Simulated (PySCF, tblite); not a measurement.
**C3H8F2Ge2Si: geometry, infrared bands and NMR shifts**

Wanted: the infrared bands and NMR shifts of C3H8F2Ge2Si (`FC(F)[SiH2]C#[C][GeH2][GeH3]`), by calculation.

The runs use tblite 0.8.0 and PySCF 2.14.0, with density-fitted response routines of our own; the level of theory stands in each step. All values are computed, except where a source is named. Atoms are numbered from 0 throughout.

### Step 1. Starting geometry

16 atoms, charge 0, multiplicity 1; geometry from: force field or distance geometry start.

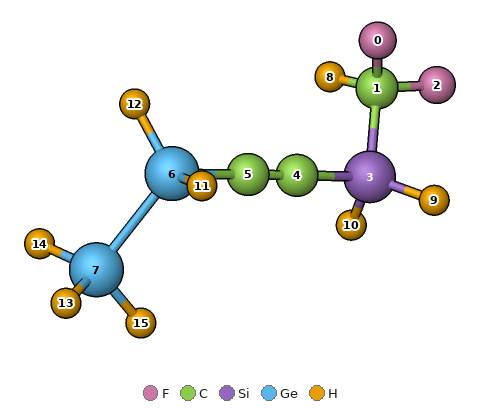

As it starts; fluorine pink, carbon green, silicon purple, germanium blue, hydrogen amber, atoms numbered; sticks join atoms by distance.

### Step 2. Optimising the geometry with GFN2-xTB

Job settings and geometry (Å):

```
{"job": {"kind": "relax", "xc": "GFN2-xTB", "basis": "xTB"}, "charge": 0, "multiplicity": 1}
F     -3.066300    -2.000300    -0.079700
C     -3.318100    -0.791200    -0.729500
F     -4.655800    -0.515800    -0.782300
Si    -2.492400     0.569600     0.231800
C     -0.764300     0.049200     0.508700
C      0.391500    -0.292500     0.682300
Ge     2.194600    -0.818200     0.958600
Ge     3.645700     0.985200     0.291100
H     -2.848600    -0.860000    -1.727000
H     -3.176100     0.867400     1.504100
H     -2.460500     1.779700    -0.606500
H      2.385600    -1.030600     2.488300
H      2.478700    -2.103800     0.190600
H      4.858800     1.129100     1.211800
H      4.036400     0.766000    -1.204700
H      2.783200     2.275000     0.318700
```

The run is started by

```sh
$ OMP_NUM_THREADS=1 python probes_run.py task.json out
```

The driver reads the jobs from task.json and runs them one after another.

The program printed:

```text
step      E/eV     max force
  0    -692.60903    2.273
  1    -692.73330    2.011
  2    -692.83454    2.388
  3    -692.92541    0.676
  4    -692.96010    0.647
  5    -692.97227    0.316
  6    -692.97787    0.228
  7    -692.98269    0.241
  8    -692.98823    0.326
  9    -692.99383    0.264
 10    -692.99784    0.209
 11    -693.00010    0.091
 12    -693.00132    0.089
 13    -693.00202    0.065
 14    -693.00247    0.052
 15    -693.00286    0.051
 16    -693.00325    0.057
 17    -693.00358    0.040
 18    -693.00380    0.034
 19    -693.00399    0.037
 20    -693.00424    0.057
 21    -693.00453    0.057
 22    -693.00478    0.038
 23    -693.00495    0.032
 24    -693.00509    0.042
 25    -693.00533    0.057
 26    -693.00570    0.063
 27    -693.00615    0.059
 28    -693.00652    0.043
 29    -693.00678    0.041
 30    -693.00696    0.042
 31    -693.00711    0.042
 32    -693.00726    0.034
 33    -693.00742    0.036
 34    -693.00764    0.048
 35    -693.00792    0.051
 36    -693.00820    0.040
 37    -693.00845    0.035
 38    -693.00870    0.047
 39    -693.00901    0.062
 40    -693.00941    0.061
 41    -693.00990    0.059
 42    -693.01042    0.069
 43    -693.01095    0.067
 44    -693.01150    0.060
 45    -693.01196    0.052
 46    -693.01221    0.031
 47    -693.01232    0.025
 48    -693.01242    0.037
 49    -693.01258    0.061
 50    -693.01288    0.066
 51    -693.01362    0.045
 52    -693.01378    0.029
 53    -693.01388    0.031
 54    -693.01398    0.032
 55    -693.01417    0.049
 56    -693.01439    0.046
 57    -693.01455    0.023
 58    -693.01461    0.020
 59    -693.01463    0.015
 60    -693.01466    0.025
 61    -693.01469    0.019
 62    -693.01475    0.012
 63    -693.01476    0.013
 64    -693.01478    0.010
```

The steps of the relaxation: (not every step is listed)

| step | energy from step 0 (eV) | largest force (eV/Å) |
| --- | --- | --- |
| 0 | 0.0000 | 2.2725 |
| 1 | -0.1243 | 2.0106 |
| 2 | -0.2255 | 2.3877 |
| 3 | -0.3164 | 0.6757 |
| 4 | -0.3511 | 0.6475 |
| 5 | -0.3632 | 0.3155 |
| 6 | -0.3688 | 0.2281 |
| 7 | -0.3737 | 0.2407 |
| 8 | -0.3792 | 0.3257 |
| 13 | -0.3930 | 0.0655 |
| 18 | -0.3948 | 0.0336 |
| 23 | -0.3959 | 0.0319 |
| 28 | -0.3975 | 0.0426 |
| 33 | -0.3984 | 0.0362 |
| 38 | -0.3997 | 0.0473 |
| 43 | -0.4019 | 0.0666 |
| 48 | -0.4034 | 0.0372 |
| 53 | -0.4049 | 0.0307 |
| 58 | -0.4056 | 0.0195 |
| 59 | -0.4056 | 0.0153 |
| 60 | -0.4056 | 0.0253 |
| 61 | -0.4057 | 0.0194 |
| 62 | -0.4057 | 0.0121 |
| 63 | -0.4057 | 0.0127 |
| 64 | -0.4058 | 0.0095 |

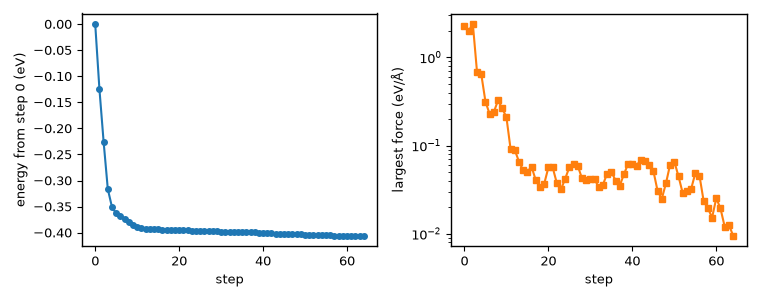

Energy and largest force along the relaxation.

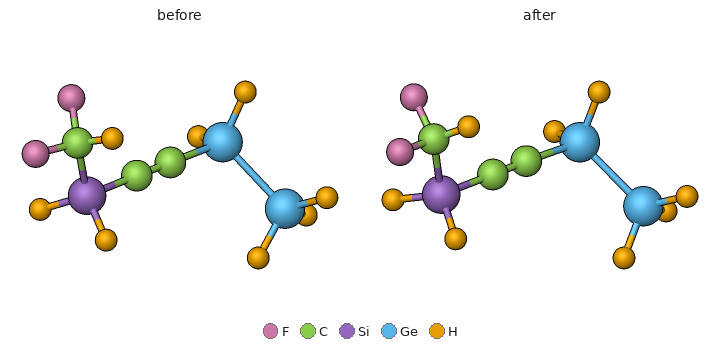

The geometry before (left) and after (right).

Distances of close pairs at the start and the end, largest changes first:

| bond | before (Å) | after (Å) | change (Å) |
| --- | --- | --- | --- |
| C1–Si3 | 1.859 | 1.942 | +0.083 |
| Ge7–H14 | 1.561 | 1.498 | -0.063 |
| Ge7–H15 | 1.552 | 1.498 | -0.054 |
| Ge6–H11 | 1.556 | 1.506 | -0.050 |
| F0–C1 | 1.396 | 1.363 | -0.033 |
| Ge7–H13 | 1.530 | 1.499 | -0.031 |
| Ge6–Ge7 | 2.409 | 2.380 | -0.029 |
| Si3–C4 | 1.826 | 1.846 | +0.020 |

The next job starts from the end point, and lists it.

### Step 3. Infrared spectrum with GFN2-xTB

Job settings and geometry (Å):

```
{"job": {"kind": "ir", "xc": "GFN2-xTB", "basis": "xTB"}, "charge": 0, "multiplicity": 1}
F     -3.434460    -1.954756     0.012609
C     -3.318665    -0.818165    -0.730448
F     -4.590006    -0.476501    -1.092136
Si    -2.509700     0.610814     0.307257
C     -0.752784     0.092447     0.537199
C      0.396437    -0.254181     0.709062
Ge     2.222401    -0.739392     0.957838
Ge     3.692498     0.997480     0.260592
H     -2.791971    -1.095965    -1.654493
H     -3.229937     0.685772     1.575935
H     -2.613500     1.815572    -0.518049
H      2.344209    -1.086507     2.418333
H      2.407850    -2.028925     0.202418
H      4.916108     1.100152     1.120479
H      4.196115     0.807255    -1.137849
H      3.057807     2.353844     0.287326
```

The program printed:

```text
mode    cm-1     km/mol
  1     -11.5      0.03
  2       4.4      1.04
  3      24.6      2.12
  4      37.7      0.59
  5      44.8      0.59
  6     122.4      3.82
  7     160.4      8.67
  8     208.7      2.23
  9     248.1      4.31
 10     258.1      3.28
 11     280.9     19.87
 12     297.4     27.23
 13     314.8     25.28
 14     362.9      0.97
 15     414.8     30.45
 16     443.8      0.26
 17     457.7     69.91
 18     491.7     33.61
 19     555.7      6.77
 20     629.9   1001.02
 21     634.0     88.76
 22     661.9     39.03
 23     691.8    198.85
 24     743.1    172.45
 25     773.8    450.47
 26     808.1    278.02
 27     849.8    101.59
 28     863.1    124.74
 29     863.3     89.28
 30     994.7    143.27
 31    1075.0     86.95
 32    1236.3     24.20
 33    1276.4      3.79
 34    1912.2    193.65
 35    1945.6    257.71
 36    1970.8    353.70
 37    2034.5    563.25
 38    2039.6    529.88
 39    2213.2     30.35
 40    2267.9    267.78
 41    2295.0    235.05
 42    2889.8     49.04
```

The strongest bands and the atoms that carry them (share of the mass-weighted mode):

| cm⁻¹ | km/mol | atoms |
| --- | --- | --- |
| 630 | 1001.0 | H12 53 %, H11 22 % |
| 774 | 450.5 | H11 20 %, H12 19 %, H13 19 %, H15 18 % |
| 808 | 278.0 | C5 34 %, C4 29 %, Si3 28 % |
| 1946 | 257.7 | H13 34 %, H14 30 %, H15 25 % |
| 1971 | 353.7 | H12 49 %, H11 48 % |
| 2034 | 563.2 | H13 58 %, H14 34 % |
| 2040 | 529.9 | H15 64 %, H14 30 % |
| 2268 | 267.8 | H10 97 % |

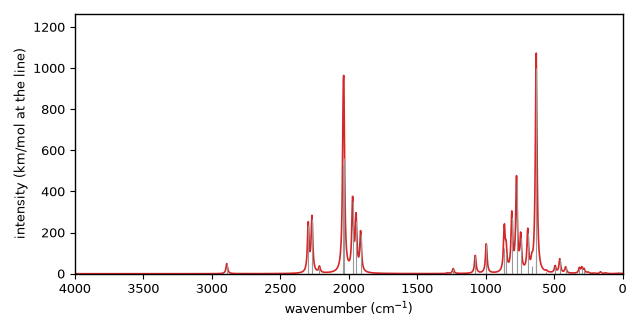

The infrared spectrum from these modes, unscaled. Lines are broadened to a width of 14 cm⁻¹ (Lorentzian).

### Step 4. NMR shieldings: PBE0/pcSseg-1

The job, as its differences from that of step 3:

```diff
@@ -1,2 +1,2 @@
-{"job": {"kind": "ir", "xc": "GFN2-xTB", "basis": "xTB"}, "charge": 0, "multiplicity": 1}
+{"job": {"kind": "nmr", "xc": "PBE0", "basis": "pcSseg-1"}, "charge": 0, "multiplicity": 1}
 F     -3.434460    -1.954756     0.012609
```

With the program's defaults for keys left out, this is: GIAO PBE0/pcSseg-1 NMR shielding, non-relativistic, gas phase.

The program printed:

```text
coarse grid: 67160 points
cycle   1  E = -4760.6246186467  dE = -6.053e-01  |g| = 1.367e+00  |ddm| = 4.079e+00
cycle   2  E = -4760.5119834062  dE =  1.126e-01  |g| = 1.530e+00  |ddm| = 1.596e+00
cycle   3  E = -4760.7833990091  dE = -2.714e-01  |g| = 1.811e-01  |ddm| = 1.005e+00
cycle   4  E = -4760.7882802697  dE = -4.881e-03  |g| = 7.236e-02  |ddm| = 1.303e-01
cycle   5  E = -4760.7888881674  dE = -6.079e-04  |g| = 7.286e-03  |ddm| = 4.179e-02
cycle   6  E = -4760.7888985450  dE = -1.038e-05  |g| = 2.589e-03  |ddm| = 1.031e-02
cycle   7  E = -4760.7889000484  dE = -1.503e-06  |g| = 1.100e-03  |ddm| = 3.308e-03
final grid: 137816 points
cycle   8  E = -4760.7888323344  dE =  1.025e-06  |g| = 2.331e-03  |ddm| = 2.777e-03
cycle   9  E = -4760.7888262746  dE =  6.060e-06  |g| = 5.412e-03  |ddm| = 5.098e-03
cycle  10  E = -4760.7888336549  dE = -7.380e-06  |g| = 3.099e-04  |ddm| = 3.649e-03
cycle  11  E = -4760.7888336730  dE = -1.812e-08  |g| = 2.802e-05  |ddm| = 2.303e-04
cycle  12  E = -4760.7888336732  dE = -1.601e-10  |g| = 7.328e-06  |ddm| = 2.797e-05
converged SCF energy = -4760.7888336732

GIAO shielding tensors (ppm)
atom      isotropic    diamagn.    paramagn.     s11        s22        s33       span
  0 F      318.701     472.337    -153.636    190.311    319.041    446.752    256.441
  1 C       59.528     253.016    -193.488     39.546     63.798     75.241     35.695
  2 F      319.568     467.185    -147.617    190.239    319.162    449.303    259.065
  3 Si     422.920     882.076    -459.157    406.169    423.489    439.100     32.931
  4 C       74.949     264.445    -189.497    -21.179    -18.723    264.748    285.927
  5 C       66.754     276.943    -210.189    -35.635    -31.037    266.935    302.571
  6 Ge    1618.952    2754.032   -1135.080   1559.443   1623.197   1674.216    114.773
  7 Ge    1676.815    2754.275   -1077.460   1641.963   1667.171   1721.312     79.349
  8 H       25.205      31.323      -6.119     23.129     25.715     26.770      3.641
  9 H       27.261      28.066      -0.805     23.927     25.845     32.010      8.083
 10 H       27.348      29.466      -2.118     23.563     26.402     32.079      8.516
 11 H       27.399      28.105      -0.706     19.983     22.753     39.460     19.476
 12 H       27.391      28.549      -1.158     20.110     22.689     39.374     19.263
 13 H       28.380      27.700       0.680     21.349     22.545     41.246     19.897
 14 H       28.302      28.311      -0.009     21.377     22.760     40.770     19.393
 15 H       28.322      28.542      -0.220     21.205     23.504     40.257     19.051
```

It took 85 s on 1 thread of Arm Neoverse N1, shared host; peak memory 1 GiB.

Shifts follow as δ = σ(reference) − σ, with reference shieldings (ppm) from runs at the same level and on the same kind of geometry: ¹H TMS 31.72, ¹³C TMS 186.9, ²⁹Si TMS 349.2, ¹⁹F CFCl3 170.9, ⁷³Ge GeMe4 1331. The references are single molecules in the gas phase, so shifts against H2O, NH3, PH3, H3PO4 or CFCl3 are not on the usual liquid scales and can be off by tens of ppm. Atoms listed in one row are averaged.

| atoms | environment | σ (ppm) | δ (ppm) |
| --- | --- | --- | --- |
| C1 | sp3 CH bonded to 2 F and Si | 59.5 | 127.4 |
| C5 | alkyne carbon | 66.8 | 120.2 |
| C4 | alkyne carbon | 74.9 | 112.0 |
| H8 | hydrogen on an sp3 CH bonded to 2 F and Si | 25.20 | 6.51 |
| H9, H10 | hydrogen on a silicon bonded to 2 C | 27.30 | 4.41 |
| H11, H12 | hydrogen on a germanium bonded to C, Ge | 27.39 | 4.32 |
| H13, H14, H15 | hydrogen on a germanium bonded to Ge | 28.33 | 3.38 |
| F0, F2 | fluorine of a CF2 group | 319.1 | -148.2 |
| Si3 | silicon bonded to 2 C, 2 H | 422.9 | -73.8 |
| Ge6 | germanium bonded to C, Ge, 2 H | 1619 | -288 |
| Ge7 | germanium bonded to Ge, 3 H | 1677 | -346 |

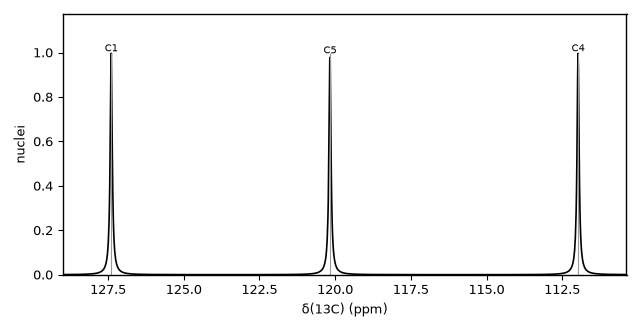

¹³C lines at the computed shifts, without couplings. Lines are broadened to a width of 0.08 ppm (Lorentzian).

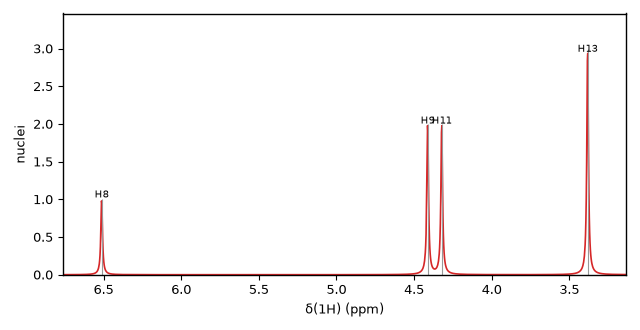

¹H lines at the computed shifts, without couplings. Lines are broadened to a width of 0.01 ppm (Lorentzian).

Charges from the same density, by scheme (e):

| atoms | Mulliken | IAO | Hirshfeld | ESP fit |
| --- | --- | --- | --- | --- |
| F0, F2 | -0.31 | -0.30 | -0.12 | -0.19 |
| C1 | 0.25 | 0.19 | 0.06 | 0.12 |
| Si3 | 0.67 | 0.77 | 0.36 | 0.43 |
| C4 | -0.46 | -0.34 | -0.16 | -0.25 |
| C5 | -0.21 | -0.25 | -0.14 | -0.13 |
| Ge6 | 0.31 | 0.41 | 0.28 | 0.26 |
| Ge7 | 0.00 | 0.22 | 0.22 | 0.13 |

Hirshfeld charges:

F0 -0.11; C1 0.06; F2 -0.12; Si3 0.36; C4 -0.16; C5 -0.14; Ge6 0.28; Ge7 0.22; H8 0.05; H9 -0.06; H10 -0.06; H11 -0.06; H12 -0.06; H13 -0.07; H14 -0.07; H15 -0.06

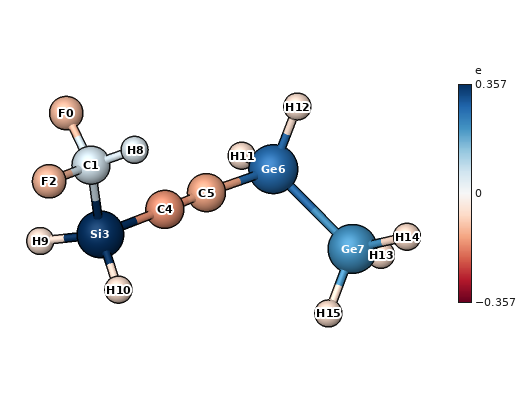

Hirshfeld charges, as colours on the atoms.

Mayer bond orders: F0–C1 0.91, C1–F2 0.91, C1–Si3 0.84, Si3–C4 0.96, C4–C5 2.72, C5–Ge6 0.75, Ge6–Ge7 0.91.

### Step 5. Results

```
                                                                 quantity                       value
                                strongest single infrared mode (GFN2-xTB)       630 cm⁻¹, 1001 km/mol
                                             zero-point energy (GFN2-xTB)               52.0 kcal/mol
                                   ¹³C shifts against TMS (PBE0/pcSseg-1)     127.4, 120.2, 112.0 ppm
   ¹H shifts against TMS (PBE0/pcSseg-1, means over atoms taken as alike)  6.51, 4.41, 4.32, 3.38 ppm
¹⁹F shifts against CFCl3 (PBE0/pcSseg-1, means over atoms taken as alike)                  -148.2 ppm
                                  ²⁹Si shifts against TMS (PBE0/pcSseg-1)                   -73.8 ppm
                                ⁷³Ge shifts against GeMe4 (PBE0/pcSseg-1)              -288, -346 ppm
```

**Reading.** The optimisation took 64 steps and gained 0.406 eV; among the close pairs (by a distance rule), C1–Si3 changed most, from 1.859 to 1.942 Å. The lowest mode is slightly imaginary (12i cm⁻¹), a soft motion within the noise of the Hessian, so the minimum is not strictly shown. The strongest single mode, at 630 cm⁻¹, moves mainly H12. Unscaled tight-binding wavenumbers are off by several per cent, some by more. Its intensities can rank the bands wrongly. The most deshielded hydrogen is H8 (hydrogen on an sp3 CH bonded to 2 F and Si), at 6.51 ppm: its carbon carries F, hence the downfield position. At PBE0/pcSseg-1: The largest span, 303 ppm, is at C5, where the paramagnetic term is -210 ppm. Spin-orbit coupling is left out, which matters for shieldings and couplings at and beside the heavy atoms.
